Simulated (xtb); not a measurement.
**ScHOF2 (SMILES [OH][Sc]([F])[F]) at GFN2-xTB**

Aim: the energy change on altering one bond length of ScHOF2 at GFN2-xTB, from 2 runs. 

The results are computed with xtb 6.7.1.

5 further runs of the same task are left out: 4 for a known fault of the program, 1 set aside as unsound or not needed.

## 1. The structure to begin with

ScHOF2 has 5 atoms, charge 0, and is taken as a singlet. As SMILES, `[OH][Sc]([F])[F]`. Geometry: relaxed at PBE0-D4/def2-TZVP. This is one conformer, not always the lowest.

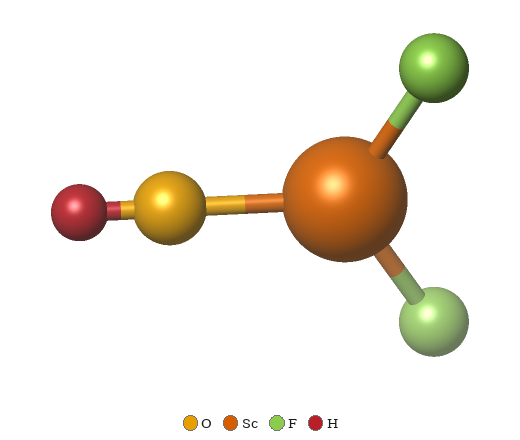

Viewed from a chosen angle; oxygen amber, scandium orange, fluorine green, hydrogen red.

## 2. Energy and gradient at GFN2-xTB

Contents of input.inp:

```
$chrg 0
$spin 0
$end
```

Contents of input.xyz:

```xyz
5

O     -0.37800000     1.19060000    -0.29260000
Sc     0.17540000    -0.52950000     0.11290000
F      1.56350000    -0.81870000     1.29680000
F     -0.64930000    -1.99150000    -0.65820000
H     -0.66180000     2.07560000    -0.50050000
```

The run is started by

```bash
$ xtb input.xyz --grad -I input.inp --gfn 2 > xtb.out 2> xtb.err
```

Output:

```text
* xtb version 6.7.1
[...]
          :  # basis functions                  23          :
[...]
          :  # electrons                        24          :
[...]
          :  Hamiltonian                  GFN2-xTB          :
[...]
          :  net charge                          0          :
          :  unpaired electrons                  0          :
[...]
   *** convergence criteria satisfied after 12 iterations ***
[...]
         ::                     SUMMARY                     ::
         :::::::::::::::::::::::::::::::::::::::::::::::::::::
         :: total energy             -15.245599688384 Eh    ::
         :: gradient norm              0.036285910707 Eh/a0 ::
         :: HOMO-LUMO gap              3.146592238822 eV    ::
         ::.................................................::
         :: SCC energy               -15.287223729591 Eh    ::
         :: -> isotropic ES            0.147626775179 Eh    ::
         :: -> anisotropic ES          0.004033190963 Eh    ::
         :: -> anisotropic XC         -0.009163401179 Eh    ::
         :: -> dispersion             -0.001801181930 Eh    ::
         :: repulsion energy           0.041624041207 Eh    ::
         :: add. restraining           0.000000000000 Eh    ::
         :: total charge              -0.000000000000 e     ::
         :::::::::::::::::::::::::::::::::::::::::::::::::::::
[...]
        12        2.0000           -0.4634481             -12.6111 (HOMO)
        13                         -0.3478130              -9.4645 (LUMO)
[...]
     #   Z          covCN         q      C6AA      α(0)
     1   8 O        1.511    -0.606    25.435     6.802
     2  21 Sc       1.995     1.090   230.052    32.836
     3   9 F        0.644    -0.412    13.704     4.369
     4   9 F        0.644    -0.412    13.703     4.369
     5   1 H        0.808     0.340     0.611     1.227
[...]
     #   Z sym  total        # sym  WBO       # sym  WBO       # sym  WBO
 ---------------------------------------------------------------------------
     1   8 O    2.073 --     2 Sc   1.113     5 H    0.862
     2  21 Sc   2.935 --     1 O    1.113     4 F    0.903     3 F    0.903
     3   9 F    0.991 --     2 Sc   0.903
     4   9 F    0.991 --     2 Sc   0.903
     5   1 H    0.884 --     1 O    0.862
 ---------------------------------------------------------------------------
[...]
molecular dipole:
                 x           y           z       tot (Debye)
 q only:       -0.343       1.069      -0.251
   full:       -0.359       1.119      -0.263       3.060
molecular quadrupole (traceless):
[...]
          | TOTAL ENERGY              -15.245599688384 Eh   |
          | GRADIENT NORM               0.036285910707 Eh/α |
          | HOMO-LUMO GAP               3.146592238822 eV   |
           -------------------------------------------------
[...]
```

Standard error:

```text
normal termination of xtb
```

It took 0.03 s on 1 thread of Intel Xeon Platinum 8375C at 2.90GHz (Ice Lake), shared host.

## 3. The distorted shape at the same level

Contents of detailed.inp:

```
$chrg 0
$spin 0
$end
```

Contents of mol.coord:

```
$coord
     -1.237199914340      3.875155539107     -0.936073946107  o
      0.331457962259     -1.000609982989      0.213350079470  sc
      2.954586795852     -1.547118778231      2.450596838415  f
     -1.226999172720     -3.763389577192     -1.243817735229  f
     -1.773504188509      5.547563159401     -1.328948007417  h
$end
```

The run is started by

```bash
$ xtb mol.coord --input detailed.inp --gfn 2 --grad --json -P 1 > xtb.out 2> xtb.err
```

Output:

```text
* xtb version 6.7.1
[...]
          :  # basis functions                  23          :
[...]
          :  # electrons                        24          :
[...]
          :  Hamiltonian                  GFN2-xTB          :
[...]
          :  net charge                          0          :
          :  unpaired electrons                  0          :
[...]
   *** convergence criteria satisfied after 20 iterations ***
[...]
         ::                     SUMMARY                     ::
         :::::::::::::::::::::::::::::::::::::::::::::::::::::
         :: total energy             -15.145993723033 Eh    ::
         :: gradient norm              0.082881318008 Eh/a0 ::
         :: HOMO-LUMO gap              0.529965105335 eV    ::
         ::.................................................::
         :: SCC energy               -15.178700710531 Eh    ::
         :: -> isotropic ES            0.156335437788 Eh    ::
         :: -> anisotropic ES          0.008838649746 Eh    ::
         :: -> anisotropic XC         -0.015807589598 Eh    ::
         :: -> dispersion             -0.001650517438 Eh    ::
         :: repulsion energy           0.032706987498 Eh    ::
         :: add. restraining           0.000000000000 Eh    ::
         :: total charge               0.000000000356 e     ::
         :::::::::::::::::::::::::::::::::::::::::::::::::::::
[...]
        12        1.9999           -0.3906197             -10.6293 (HOMO)
        13        0.0001           -0.3711439             -10.0993 (LUMO)
[...]
     #   Z          covCN         q      C6AA      α(0)
     1   8 o        0.984    -0.603    26.122     6.856
     2  21 sc       1.466     1.050   262.079    34.395
     3   9 f        0.644    -0.377    13.262     4.298
     4   9 f        0.644    -0.377    13.261     4.298
     5   1 h        0.806     0.307     0.701     1.315
[...]
     #   Z sym  total        # sym  WBO       # sym  WBO       # sym  WBO
 ---------------------------------------------------------------------------
     1   8 o    1.959 --     2 sc   0.971     5 h    0.880
     2  21 sc   2.875 --     1 o    0.971     4 f    0.944     3 f    0.944
     3   9 f    1.048 --     2 sc   0.944
     4   9 f    1.048 --     2 sc   0.944
     5   1 h    0.906 --     1 o    0.880
 ---------------------------------------------------------------------------
[...]
molecular dipole:
                 x           y           z       tot (Debye)
 q only:       -0.100       0.313      -0.073
   full:       -0.023       0.074      -0.017       0.202
molecular quadrupole (traceless):
[...]
          | TOTAL ENERGY              -15.145993723033 Eh   |
          | GRADIENT NORM               0.082881318008 Eh/α |
          | HOMO-LUMO GAP               0.529965105335 eV   |
           -------------------------------------------------
[...]
```

Standard error:

```text
normal termination of xtb
```

It took 0.034 s on 1 thread of Intel Xeon Platinum 8375C at 2.90GHz (Ice Lake), shared host.

## 4. Outcome

At GFN2-xTB:

```
                                                          quantity         value
                                         first shape: total energy  -15.24560 Eh
                                        first shape: dipole moment        3.06 D
                                          first shape: HOMO energy     -12.61 eV
                                          first shape: LUMO energy      -9.46 eV
                                        first shape: HOMO–LUMO gap       3.15 eV
                                    first shape: dispersion energy  -4.73 kJ/mol
                             first shape: largest force on an atom    1.232 eV/Å
                       first shape: mean polarisability (D4 model)    49.6 bohr³
                                     distorted shape: total energy  -15.14599 Eh
                                    distorted shape: dipole moment        0.20 D
                                      distorted shape: HOMO energy     -10.63 eV
                                      distorted shape: LUMO energy     -10.10 eV
                                    distorted shape: HOMO–LUMO gap       0.53 eV
                                distorted shape: dispersion energy  -4.33 kJ/mol
                         distorted shape: largest force on an atom    2.865 eV/Å
                   distorted shape: mean polarisability (D4 model)    51.2 bohr³
energy change with the O1–Sc2 bond stretched from 1.852 to 2.778 Å      2.710 eV
```

In words: With the O1–Sc2 bond stretched from 1.852 to 2.778 Å the energy rises by 2.71 eV (262 kJ/mol). The first shape isn't relaxed at this level, so the change isn't measured from a minimum. The largest force (first shape) is 1.23 eV/Å: the shape isn't a stationary point for this species at this level. Mulliken charges (first shape) run from -0.61 on O1 to +1.09 on Sc2.
